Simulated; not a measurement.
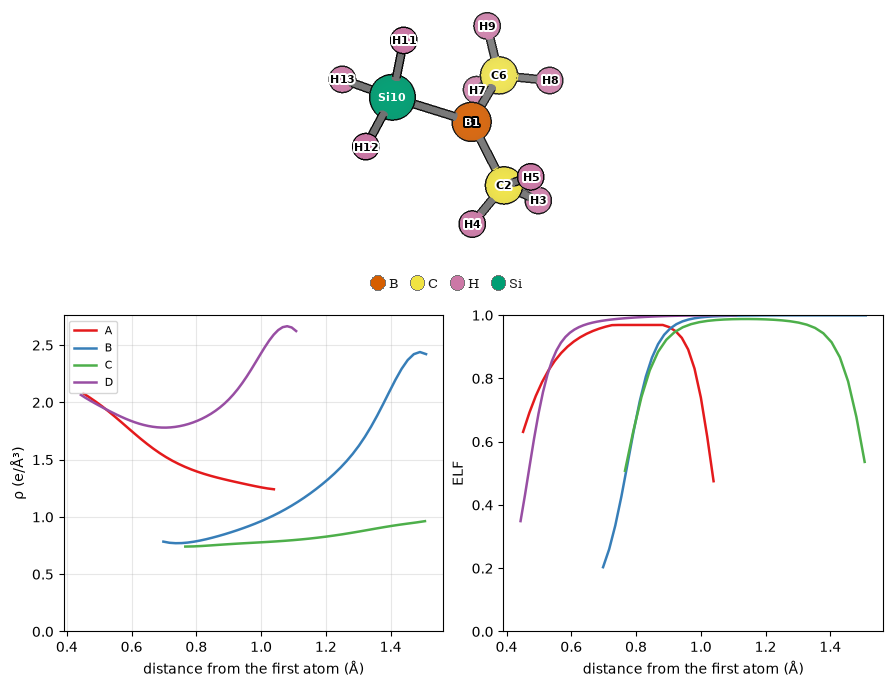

Figure. C₂H₉BSi (BMe2(SiH3)). Electron density and electron localisation function along straight lines between neighbouring atoms. The curves leave out the atomic cores. The structure is drawn too.

Geometry: PBE-D4/def2-SVP.

Level of theory: RKS PBE0-D4/def2-TZVP.

```yaml
atoms:
  - { symbol: B, position_ang: [0.1127, 0.1581, 0.0048] }
  - { symbol: C, position_ang: [1.6816, 0.1782, 0.0086] }
  - { symbol: H, position_ang: [2.1413, 1.1594, -0.2321] }
  - { symbol: H, position_ang: [2.1639, -0.6264, -0.5826] }
  - { symbol: H, position_ang: [1.9549, -0.0456, 1.0708] }
  - { symbol: C, position_ang: [-0.7158, 1.4914, 0.0612] }
  - { symbol: H, position_ang: [-0.8460, 1.7677, -1.0158] }
  - { symbol: H, position_ang: [-0.1764, 2.3441, 0.5251] }
  - { symbol: H, position_ang: [-1.7401, 1.4182, 0.4781] }
  - { symbol: Si, position_ang: [-0.9074, -1.6097, -0.0688] }
  - { symbol: H, position_ang: [-1.7125, -1.8026, 1.1974] }
  - { symbol: H, position_ang: [-0.0455, -2.8363, -0.2457] }
  - { symbol: H, position_ang: [-1.9108, -1.5965, -1.2009] }
```

### Which curve belongs to which contact (C–B, C–H, Si–B and Si–H)? The first atom named is at distance zero.

Curve A: C–B (1.57 Å): the density is about 1.4 e/Å³ at the midpoint; the ELF peaks at about 0.95 between the atoms; a shared electron pair. Curve B: Si–H (1.51 Å): the density is about 0.77 e/Å³ at the midpoint; the ELF climbs to about 1 towards the hydrogen, as it does in any bond to H. Curve C: Si–B (2.04 Å): the density is about 0.78 e/Å³ at the midpoint; the ELF peaks at about 1 between the atoms; a covalent bond. Curve D: C–H (1.11 Å): ρ at the midpoint is about 1.9 e/Å³; the ELF climbs to about 1 towards the hydrogen: an ordinary covalent bond to hydrogen.

Cost: the PBE0-D4/def2-TZVP single point behind this (13 atoms in its input) took 1.6 s on 4 threads of Arm Neoverse V2. Command: `dft run in.yaml --threads 4 --pin off --events-out ev --progress --plain --max-ram 3916MiB`. The host was shared, so the time is rough. The program was a development build.
